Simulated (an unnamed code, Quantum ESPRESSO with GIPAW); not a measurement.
# What ²⁹Si NMR sees of each atom in amorphous Si₁₅H₄O₂₈

Amorphous silica with Si-H groups of composition Si₁₅H₄O₂₈, as a cell of 47 atoms that classical molecular dynamics quenched from the melt and PBE-D3(BJ) relaxed. The quenched model held F in place of H, which was exchanged before the relaxation. Each point is one Si atom, with its shielding from a GIPAW calculation (PBE, Quantum ESPRESSO) and the mean angle at its bridging oxygens. Qⁿ stands for a tetrahedron with n bridging oxygens.

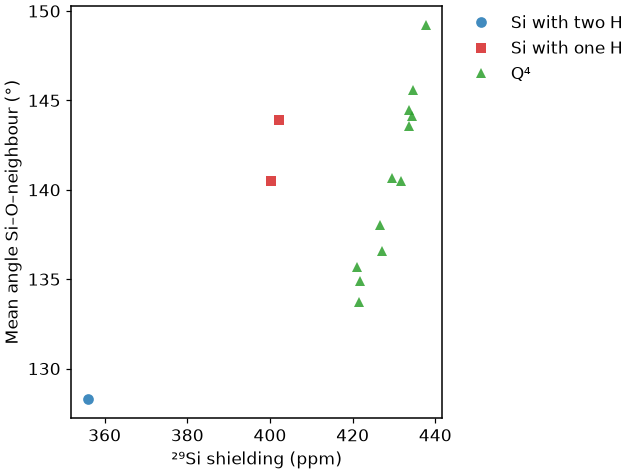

Si with one H averages 401.2 ppm and Q⁴ 429.4 ppm. The two don't overlap on this axis. Within each kind the shielding rises as the angle opens, by 1.14 ppm a degree (correlation 0.97). With so few atoms and so fast a quench the model tells how the surroundings show in the spectrum, not how common each is in a real glass.

Measured cost of this study's runs, whether or not they are used above (Si15H4O28, 47 atoms), on shared hosts:

| program | run | level | k-mesh | cutoff | hardware | wall time |
| --- | --- | --- | --- | --- | --- | --- |
| unnamed code | cell relaxation | PBE-D3(BJ) | 2×2×2 | 420 eV | 4 threads of Arm Neoverse V1 | 6.9 min |
| unnamed code | SCF and fields at the nuclei | PBE | 2×2×2 | 420 eV | 4 threads of Arm Neoverse V1 | 32 s |

Each time is that of one step. Some steps read the files of earlier runs, which need not all be listed here.

[This study's Quantum ESPRESSO runs used a patched development version (8.0dev).]
